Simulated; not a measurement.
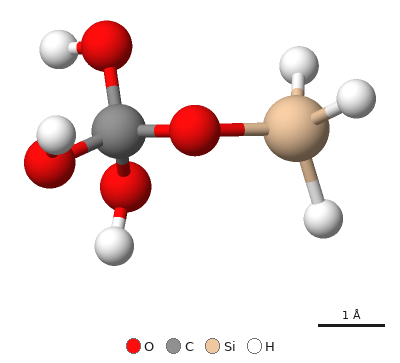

This is the input geometry for a relaxation of CH6O4Si. The picture is a ball-and-stick view, seen from a free direction.

The start comes from PBE-D4/def2-SVP.

Computed with RKS PBE0-D4/def2-TZVP.

Input
```yaml
crystal:
  periodic: [false, false, false]
  atoms:
    - {symbol: O, position_ang: [-1.069454, -0.209885, -1.076214]}
    - {symbol: C, position_ang: [-0.616719, -0.556067, 0.201944]}
    - {symbol: O, position_ang: [-0.832385, -1.926804, 0.356423]}
    - {symbol: O, position_ang: [-1.301612, 0.226882, 1.123567]}
    - {symbol: O, position_ang: [0.744056, -0.302015, 0.386281]}
    - {symbol: Si, position_ang: [1.449142, 1.130190, -0.212140]}
    - {symbol: H, position_ang: [-0.820172, -0.950315, -1.663610]}
    - {symbol: H, position_ang: [-0.291613, -2.200525, 1.122129]}
    - {symbol: H, position_ang: [-2.247664, 0.149648, 0.893651]}
    - {symbol: H, position_ang: [2.738335, 1.249629, 0.543566]}
    - {symbol: H, position_ang: [1.751383, 1.012413, -1.680564]}
    - {symbol: H, position_ang: [0.573702, 2.321648, 0.039068]}
basis:
  gaussian: {orbitals: def2-TZVP}
hamiltonian: {xc: pbe0, dispersion: d4}
relax: {f_tol: 0.005, max_steps: 150}
```

Command:
```bash
dft run in.yaml --threads 4 --pin off --events-out ev --progress --plain --max-ram 10444MiB
```

Predict the outcome.

The largest moves after the best rigid fit, 0.056 Å, are those of H10 and H12. Largest moves by element: H 0.056 Å, O 0.052 Å, C 0.019 Å, Si 0.010 Å. Among the contacts that change: O5–Si6 1.705 → 1.664 Å, C2–O5 1.397 → 1.378 Å, Si6–H10 1.499 → 1.481 Å, O1–H7 0.977 → 0.963 Å. Among the angles between lasting bonds that change: C2–O5–Si6 120.6° → 123.0°. The energy falls by 6.24 kJ/mol in 6 accepted moves (7 points after the start). The largest force component goes from 0.69 to 0.0029 eV/Å. The line search rejected the trial step at point 3 of the run, counted from 0.

History of the run:

```json
{"step": "0", "E − E(0), kJ/mol": "0.00", "largest force component, eV/Å": "0.6872", "note": ""}
{"step": "1", "E − E(0), kJ/mol": "-4.87", "largest force component, eV/Å": "0.4591", "note": ""}
{"step": "2", "E − E(0), kJ/mol": "-6.01", "largest force component, eV/Å": "0.1400", "note": ""}
{"step": "3", "E − E(0), kJ/mol": "-5.94", "largest force component, eV/Å": "0.1591", "note": "rejected"}
{"step": "4", "E − E(0), kJ/mol": "-6.19", "largest force component, eV/Å": "0.0284", "note": ""}
{"step": "5", "E − E(0), kJ/mol": "-6.22", "largest force component, eV/Å": "0.0364", "note": ""}
{"step": "6", "E − E(0), kJ/mol": "-6.23", "largest force component, eV/Å": "0.0107", "note": ""}
{"step": "7", "E − E(0), kJ/mol": "-6.24", "largest force component, eV/Å": "0.0029", "note": ""}
```

Final geometry:

```xyz
12

O    -1.0598   -0.2264   -1.0812
C    -0.6103   -0.5421    0.1905
O    -0.7999   -1.9043    0.3605
O    -1.3176    0.2196    1.0949
O     0.7240   -0.2544    0.3783
Si    1.4446    1.1282   -0.2038
H    -0.8095   -0.9528   -1.6624
H    -0.2989   -2.1665    1.1397
H    -2.2521    0.1043    0.8928
H     2.7345    1.1992    0.5201
H     1.7004    1.0101   -1.6613
H     0.6216    2.3299    0.0661
```

The end point in the same view:

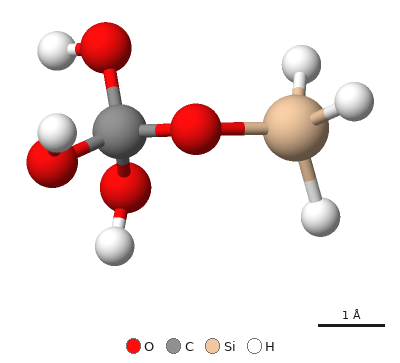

The PBE0-D4/def2-TZVP relaxation behind this (12 atoms in its input) took 29 s (wall time) on 4 threads of Arm Neoverse V2. The host was shared with other jobs. The program was a development build.
